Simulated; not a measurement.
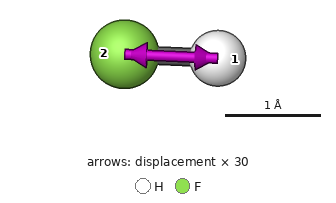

This is a relaxation of HF. The starting structure is drawn; purple arrows show the displacements, 30 times their true length. The two geometries are superimposed by the best rigid fit.

A ball-and-stick model, seen at a tilt.

It is one of the separated products of a reaction.

The calculation used RKS PBE0-D4/def2-TZVP. (force threshold 0.005 eV/Å; at most 200 steps)

What did the optimiser do to the structure, and how much energy did it gain?

Answer. The largest moves after the best rigid fit, 0.033 Å, are those of H1 and F2. By element the largest moves are F 0.033 Å, H 0.033 Å. Some distances before and after: H1–F2 0.986 → 0.920 Å. Over 4 geometry steps the energy falls by 2.63 kcal/mol. The largest force component goes from 3 to 0.00056 eV/Å.

Time and hardware: the PBE0-D4/def2-TZVP relaxation behind this (2 atoms in its input) needed 0.5 s (wall time) on 4 threads (processor not recorded). The program was a development build.
